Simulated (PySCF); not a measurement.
Atomic calculation, with input and output: Tc

Tc, configuration 1s2 2s2 2p6 3s2 3p6 3d10 4s2 4p6 4d5 5s2, multiplicity 6. Computed at this level: unrestricted M06-L, x2c-QZVPPall, spin-free X2C-1e, Gaussian nucleus (PySCF).

## Input file
```python
from pyscf import gto, scf, dft, mp, cc
import basis_set_exchange as bse
mol = gto.M(atom="Tc 0 0 0", charge=0, spin=5, symmetry="D2h",
            basis=gto.basis.parse(bse.get_basis("x2c-QZVPPall", elements=["Tc"], fmt="nwchem")),
            nucmod="G")
mf = dft.UKS(mol, xc="M06L").sfx2c1e()
mf.irrep_nelec = {'Ag': (9, 7), 'B1g': (2, 1), 'B2g': (2, 1), 'B3g': (2, 1), 'B1u': (3, 3), 'B2u': (3, 3), 'B3u': (3, 3)}
mf.kernel()
```

The script is an equivalent of what the driver set up; the driver started from orbitals of its own, so the log can be shorter than this script's would be, and it computed the properties (radii, ⟨L²⟩, response) afterwards. It held the occupations shell by shell, which the script's counts by irreducible representation don't always enforce.

## Output (extracts)
```
damping factor = 0
level_shift factor = 0
DIIS = <class 'pyscf.scf.diis.CDIIS'>
diis_start_cycle = 1
diis_space = 10
diis_damp = 0
SCF conv_tol = 1e-09
SCF conv_tol_grad = None
number electrons alpha = 24  beta = 19
XC functionals = M06L
    Y. Zhao and D. G. Truhlar.,  J. Chem. Phys. 125, 194101 (2006)
    Y. Zhao and D. G. Truhlar.,  J. Chem. Phys. 125, 194101 (2006)
    Y. Zhao and D. G. Truhlar.,  Theor. Chem. Acc. 120, 215 (2008)
cycle= 1 E= -4285.20897309821  delta_E= -0.0135  |g|= 0.0211  |ddm|= 0.538
cycle= 2 E= -4285.20913139793  delta_E= -0.000158  |g|= 0.0188  |ddm|= 0.188
cycle= 3 E= -4285.20924148786  delta_E= -0.00011  |g|= 0.00514  |ddm|= 0.0428
cycle= 4 E= -4285.20924576972  delta_E= -4.28e-06  |g|= 0.000845  |ddm|= 0.0143
cycle= 5 E= -4285.2092461838  delta_E= -4.14e-07  |g|= 8.5e-05  |ddm|= 0.00416
cycle= 6 E= -4285.20924618955  delta_E= -5.74e-09  |g|= 1.17e-05  |ddm|= 0.000983
cycle= 7 E= -4285.20924618972  delta_E= -1.77e-10  |g|= 1.5e-06  |ddm|= 0.000256
converged SCF energy = -4285.20924618972  <S^2> = 8.7631684  2S+1 = 6.0043879
```

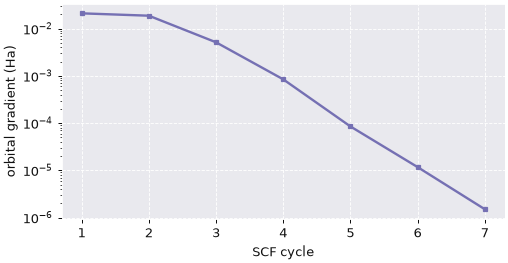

Figure 1. Convergence: orbital gradient against the SCF cycle. The residual falls at every step. It goes from 0.021 to 1.5×10⁻⁶ in 7 steps.

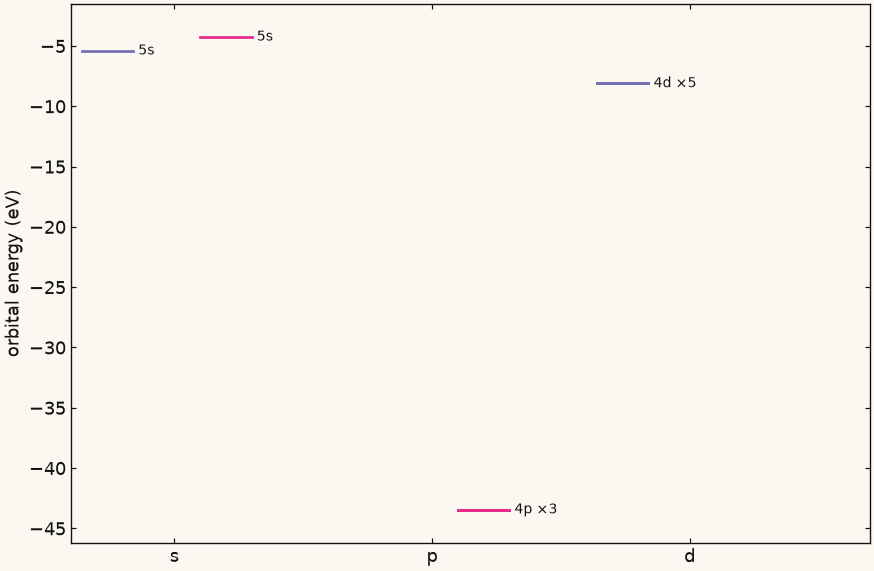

Figure 2. Orbital energies of the mean field, from the top down to −43.5 eV, by angular momentum, α spin at the left of each column and β at the right; ×n counts the orbitals under one label. The highest filled orbital is 5s β at −4.25 eV, the lowest empty one d β at −3.91 eV.

## Summary

- outcome: converged
- total energy: −4285.2092 hartree
- ⟨S²⟩: 8.763
- SCF iterations: 7
- hardware: 1 CPU thread, shared host
- CPU time: 14 s (integrals apart)
